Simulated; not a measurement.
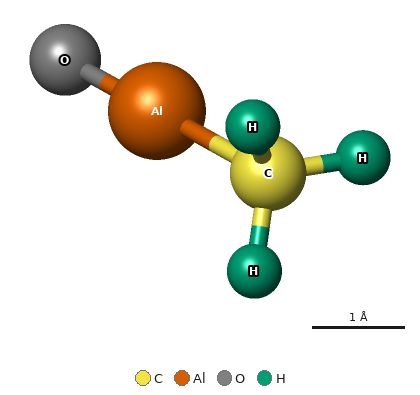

*The input geometry (ball-and-stick view, seen at a tilt). Sticks mark near contacts.*

Bond lengths as drawn: Al–C 1.93 Å, Al–O 1.60 Å and C–H 1.09 Å.

Run report: CH$_{3}$AlO, geometry relaxation

System: CH$_{3}$AlO, SMILES [CH3][Al]=[O].
Method: B3LYP/def2-SVP, RKS.

The geometry comes from this level: PBE0-D4/def2-TZVP. Figures and captions count atoms from 1; the log counts them from 0 in places.

### The input
```yaml
basis:
  gaussian: {orbitals: def2-SVP}
crystal:
  periodic: [false, false, false]
  atoms:
    - symbol: C
      position_ang: [-0.412500, 0.498200, -0.315400]
    - symbol: Al
      position_ang: [0.696700, -0.841400, 0.532500]
    - symbol: O
      position_ang: [1.611700, -1.946300, 1.232100]
    - symbol: H
      position_ang: [0.065200, 1.479100, -0.263900]
    - symbol: H
      position_ang: [-1.383600, 0.560900, 0.180800]
    - symbol: H
      position_ang: [-0.577400, 0.249400, -1.366100]
relax: {}
hamiltonian: {xc: {name: B3LYP}}
```

Command:
```bash
dft run input.yaml --threads 1 --pin off --max-ram 3480MiB --events-out events.jsonl --progress --plain --runs-dir runs
```

### What the program printed
```
The last accepted step is kept in runs//last_step.txt (removed where the run ends without a failure and the disk answers)
Functional definition: B3LYP
  name "B3LYP"
  parameter a0 = 0.2
  parameter ax = 0.72
  parameter ac = 0.81
  exchange = (1 - a0 - ax)*slater_x + ax*b88_x + a0*exact_x
  correlation = (1 - ac)*vwn_rpa_c + ac*lyp_c
635 factors; integrals over basis functions are off by at most 3.2e-4 eV
mean field evaluation 1: about -9710.6080 eV, gradient 8.3e1 eV
mean field evaluation 2: about -9560.7281 eV, gradient 1.8e2 eV
mean field evaluation 4: about -9724.5053 eV, gradient 2.0e1 eV
mean field evaluation 8: about -9725.6868 eV, gradient 3.4e-1 eV
mean field -9725.68395074 eV, -357.4122928842 hartree, gradient 8.2e-5 eV, S^2 0.000000; 0 other end points of the search recorded, 0 dependent functions left out
the calculation of the forces begins
reference -9725.68416611 eV, -357.4123007989 hartree; 15, 15 occupied and 46, 46 virtual orbitals, 635 factors
relax step   1: F+E_penalty+E_count = -9725.68395074 eV  Δ(F+E_penalty+E_count) = +0.000e0 eV  max|allowed force component| = 3.365e-1 eV/Å  Δτ_max = 0.0000 Å  (24 SCF iters, accepted)
these checks for a lower state are left out or cut short: starts, cluster_reference, orbital_swaps, neighbouring_geometries, increment
635 factors; integrals over basis functions are off by at most 3.3e-4 eV
mean field evaluation 16: about -9725.6935 eV, gradient 6.7e-4 eV
mean field -9725.69049696 eV, -357.4125334535 hartree, gradient 2.3e-5 eV, S^2 0.000000; 0 other end points of the search recorded, 0 dependent functions left out
the calculation of the forces begins
reference -9725.69071247 eV, -357.4125413734 hartree; 15, 15 occupied and 46, 46 virtual orbitals, 635 factors
relax step   2: F+E_penalty+E_count = -9725.69049696 eV  Δ(F+E_penalty+E_count) = -6.546e-3 eV  max|allowed force component| = 1.568e-1 eV/Å  Δτ_max = 0.0092 Å  (24 SCF iters, accepted)
these checks for a lower state are left out or cut short: starts, cluster_reference, orbital_swaps, neighbouring_geometries, increment
635 factors; integrals over basis functions are off by at most 3.3e-4 eV
mean field -9725.69146116 eV, -357.4125688871 hartree, gradient 2.3e-5 eV, S^2 0.000000; 0 other end points of the search recorded, 0 dependent functions left out
the calculation of the forces begins
reference -9725.69167671 eV, -357.4125768086 hartree; 15, 15 occupied and 46, 46 virtual orbitals, 635 factors
relax step   3: F+E_penalty+E_count = -9725.69146116 eV  Δ(F+E_penalty+E_count) = -9.642e-4 eV  max|allowed force component| = 1.716e-2 eV/Å  Δτ_max = 0.0068 Å  (24 SCF iters, accepted)
these checks for a lower state are left out or cut short: starts, cluster_reference, orbital_swaps, neighbouring_geometries, increment
635 factors; integrals over basis functions are off by at most 3.3e-4 eV
mean field -9725.69146957 eV, -357.4125691963 hartree, gradient 1.4e-5 eV, S^2 0.000000; 0 other end points of the search recorded, 0 dependent functions left out
the calculation of the forces begins
reference -9725.69168513 eV, -357.4125771180 hartree; 15, 15 occupied and 46, 46 virtual orbitals, 635 factors
relax step   4: F+E_penalty+E_count = -9725.69146957 eV  Δ(F+E_penalty+E_count) = -8.413e-6 eV  max|allowed force component| = 2.465e-3 eV/Å  Δτ_max = 0.0006 Å  (18 SCF iters, accepted)
635 factors; integrals over basis functions are off by at most 3.3e-4 eV
mean field evaluation 32: about -9559.6812 eV, gradient 1.8e2 eV
```

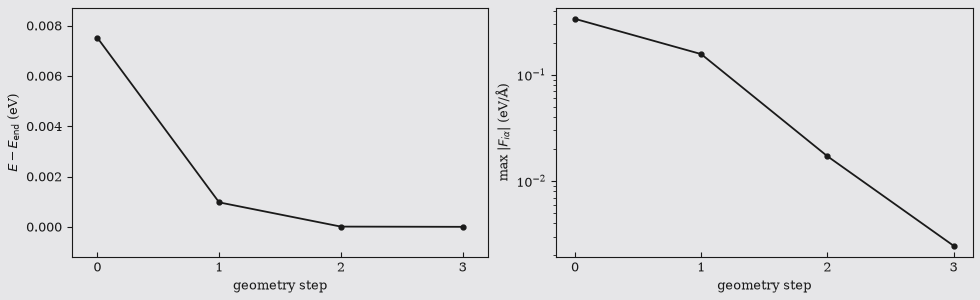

*Progress of the relaxation, step by step (the first geometry is step 0 here and step 1 in the log).*

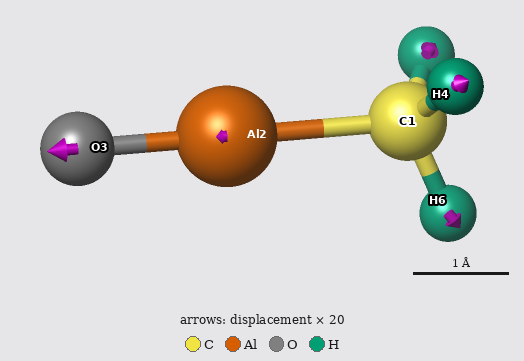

*The starting structure with the displacements as pink arrows, magnified 20 times (ball-and-stick view, seen at a tilt). The two geometries are laid on each other by the best rigid fit.*

The energy falls by 0.008 eV in 3 geometry steps. Largest force component: 0.34 eV/Å at the start, 0.0025 eV/Å at the end. The largest move after the best rigid fit is that of O3, 0.016 Å. Largest moves by element: O 0.016 Å, H 0.011 Å, Al 0.006 Å, C 0.003 Å. Among the contacts that change: Al2–O3 1.596 → 1.607 Å, C1–H4 1.092 → 1.102 Å, C1–Al2 1.935 → 1.944 Å. (Atoms are counted from 1 in the order of the input.)

```
mean field -9725.69146957 eV, -357.4125691963 hartree, gradient 1.4e-5 eV, S^2 0.000000; 1 other end points of the search recorded, 0 dependent functions left out
the calculation of the forces begins
reference -9725.69168513 eV, -357.4125771180 hartree; 15, 15 occupied and 46, 46 virtual orbitals, 635 factors
Total energy: -9725.69168513 eV, -357.4125771180 hartree
Atom 0 at    -0.414380     0.500419    -0.316785 Å, force    -0.002025     0.002465    -0.001557 eV/Å
Atom 1 at     0.700048    -0.845401     0.535118 Å, force     0.001275    -0.001531     0.001003 eV/Å
Atom 2 at     1.621102    -1.957683     1.239235 Å, force    -0.000265     0.000312    -0.000220 eV/Å
Atom 3 at     0.067481     1.489576    -0.264845 Å, force     0.000264    -0.000488     0.000235 eV/Å
Atom 4 at    -1.393616     0.563582     0.183638 Å, force     0.000415    -0.000392     0.000191 eV/Å
Atom 5 at    -0.580535     0.249408    -1.376361 Å, force     0.000337    -0.000366     0.000349 eV/Å
Dipole moment:    -0.614889     0.742553    -0.470065 e Å
```

### Trajectory as extended XYZ (Å, eV, eV/Å), 4 frames, from step=1 to step=4
```
6
Properties=species:S:1:pos:R:3:forces:R:3 step=1 energy=-9725.68395
C    -0.4125    0.4982   -0.3154    0.1002  -0.1245   0.0791
Al    0.6967   -0.8414    0.5325   -0.1957   0.2365  -0.1495
O     1.6117   -1.9463    1.2321    0.2785  -0.3365   0.2129
H     0.0652    1.4791   -0.2639    0.1409   0.2829   0.0162
H    -1.3836    0.5609    0.1808   -0.2782   0.0158   0.1446
H    -0.5774    0.2494   -1.3661   -0.0458  -0.0743  -0.3034
6
Properties=species:S:1:pos:R:3:forces:R:3 step=2 energy=-9725.69050
C    -0.4135    0.4994   -0.3162    0.0177  -0.0225   0.0143
Al    0.6988   -0.8439    0.5341   -0.0955   0.1155  -0.0730
O     1.6169   -1.9526    1.2361    0.1298  -0.1568   0.0992
H     0.0676    1.4862   -0.2641    0.0341   0.0743   0.0027
H    -1.3905    0.5621    0.1834   -0.0727   0.0062   0.0355
H    -0.5791    0.2486   -1.3733   -0.0134  -0.0167  -0.0787
6
Properties=species:S:1:pos:R:3:forces:R:3 step=3 energy=-9725.69146
C    -0.4143    0.5003   -0.3167   -0.0087   0.0106  -0.0067
Al    0.6997   -0.8450    0.5348    0.0142  -0.0172   0.0109
O     1.6209   -1.9574    1.2391   -0.0058   0.0070  -0.0045
H     0.0677    1.4894   -0.2647   -0.0018  -0.0021  -0.0005
H    -1.3935    0.5634    0.1838    0.0021   0.0004  -0.0017
H    -0.5804    0.2492   -1.3763    0.0000   0.0012   0.0024
6
Properties=species:S:1:pos:R:3:forces:R:3 step=4 energy=-9725.69147
C    -0.4144    0.5004   -0.3168   -0.0020   0.0025  -0.0016
Al    0.7000   -0.8454    0.5351    0.0013  -0.0015   0.0010
O     1.6211   -1.9577    1.2392   -0.0003   0.0003  -0.0002
H     0.0675    1.4896   -0.2648    0.0003  -0.0005   0.0002
H    -1.3936    0.5636    0.1836    0.0004  -0.0004   0.0002
H    -0.5805    0.2494   -1.3764    0.0003  -0.0004   0.0003
```

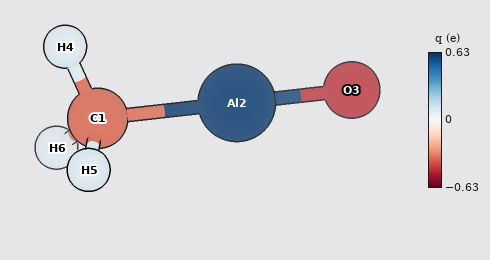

*Mulliken charges, as the colour of each atom (ball-and-stick view, seen at a tilt; atoms are numbered from 1 in the order of the input).*

By element: C −0.35, Al +0.60, O −0.47 and H +0.07 e.

### Key numbers

| quantity | value |
| --- | --- |
| outcome | converged |
| total energy | −357.412577 hartree |
| basis functions | 61 |
| largest force | 0.004 eV/Å |
| SCF solution under orbital rotations | stable |
| dipole moment | 5.15 D |
| hardware | 1 thread of Arm Neoverse V1, 112 GiB of memory available, shared host |
| wall time | 8.1 s |
| peak memory | 0.13 GiB |
